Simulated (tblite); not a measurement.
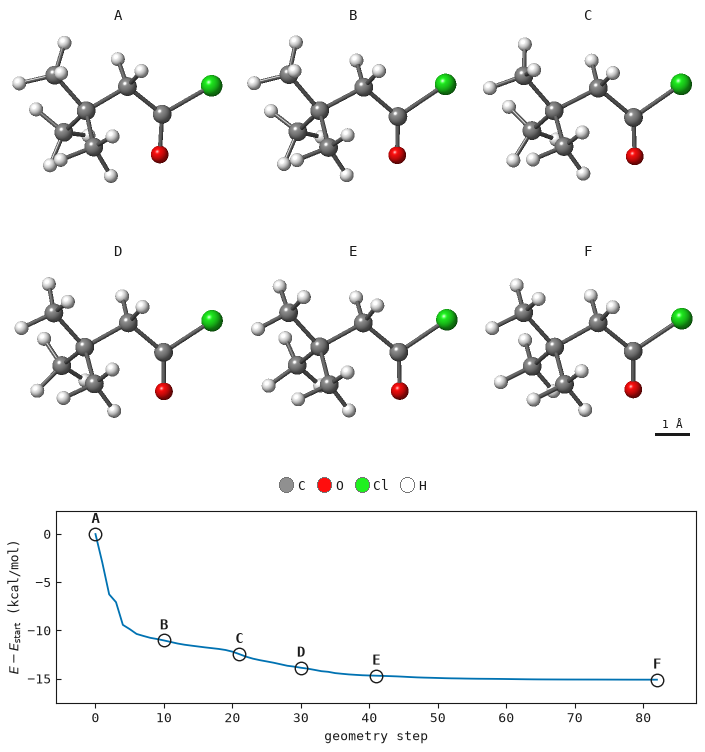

Frames of a relaxation of C₆H₁₁ClO, marked on the history of the run. A ball-and-stick model, seen at a tilt.

Theory: tblite 0.8.0, GFN2-xTB geometry optimisation, gas phase. 

Question: What happens along the run?

Answer: The largest move after the best rigid fit is that of an H atom, 0.81 Å. By element the largest moves are H 0.81 Å, Cl 0.21 Å, O 0.13 Å, C 0.11 Å. Among the contacts that change: C–O 1.228 → 1.182 Å, C–C 1.496 → 1.542 Å, C–H 1.115 → 1.087 Å, C–C 1.508 → 1.529 Å. Bond angles that change, for instance: C–C–Cl 116.3° → 110.3°, C–C–O 125.5° → 131.1°, C–C–H 105.9° → 110.7°. Among other motions, groups turn about C–C by about 45°, C–C by about 30°. The energy falls by 15.1 kcal/mol in 82 geometry steps. From step 0 to 10: an H atom moves most (0.17 Å), energy −11.0 kcal/mol. From step 10 to 21: an H atom moves most (0.24 Å), energy −1.42 kcal/mol. From step 21 to 30: an H atom moves most (0.25 Å), energy −1.41 kcal/mol. From step 30 to 41: an H atom moves most (0.21 Å), energy −0.82 kcal/mol. From step 41 to 82: an H atom moves most (0.21 Å), energy −0.41 kcal/mol.

```
step  E − E(0), kcal/mol
   0                0.00
   1               -2.96
   2               -6.25
   3               -7.07
   4               -9.42
   5               -9.86
   6              -10.36
   7              -10.56
   8              -10.76
   9              -10.89
  10              -11.03
  14              -11.57
  18              -11.91
  21              -12.45
  25              -13.21
  29              -13.75
  33              -14.22
  37              -14.55
  40              -14.67
  44              -14.76
  48              -14.88
  52              -14.96
  55              -14.99
  59              -15.02
  63              -15.06
  67              -15.08
  71              -15.09
  74              -15.09
  78              -15.10
  82              -15.10
```
